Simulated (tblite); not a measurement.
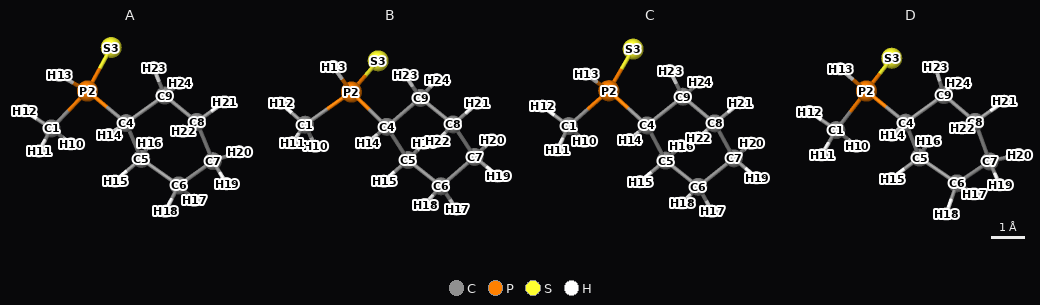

4 geometries from one relaxation of C₇H₁₅PS, in shuffled order. Style: ball-and-stick. Shown at a tilt.

These are results of GFN2-xTB geometry optimisation, gas phase (tblite 0.8.0), not measurements. 

Put them in the order of the run, from the start to the converged end.

Answer. D, A, C, B. They are steps 0, 13, 40, 119, at +52.1 kcal/mol, +7.87 kcal/mol, +0.77 kcal/mol relative to the last. The energy falls by 52.1 kcal/mol in 119 geometry steps. The largest move after the best rigid fit is that of H19, 0.70 Å. Largest moves by element: H 0.70 Å, S 0.64 Å, C 0.43 Å, P 0.34 Å. Among the contacts that change: P2–S3 1.720 → 1.930 Å, C5–C6 1.480 → 1.526 Å, C1–H12 1.127 → 1.090 Å, C6–C7 1.489 → 1.526 Å. Bond angles that change, for instance: C1–P2–H13 112.4° → 101.0°, C1–P2–S3 106.0° → 114.8°, C4–P2–H13 108.6° → 100.4°. Among other motions, torsion angles change about C6–C7 by about 45°, C5–C6 by about 30°, C7–C8 by about 30°.
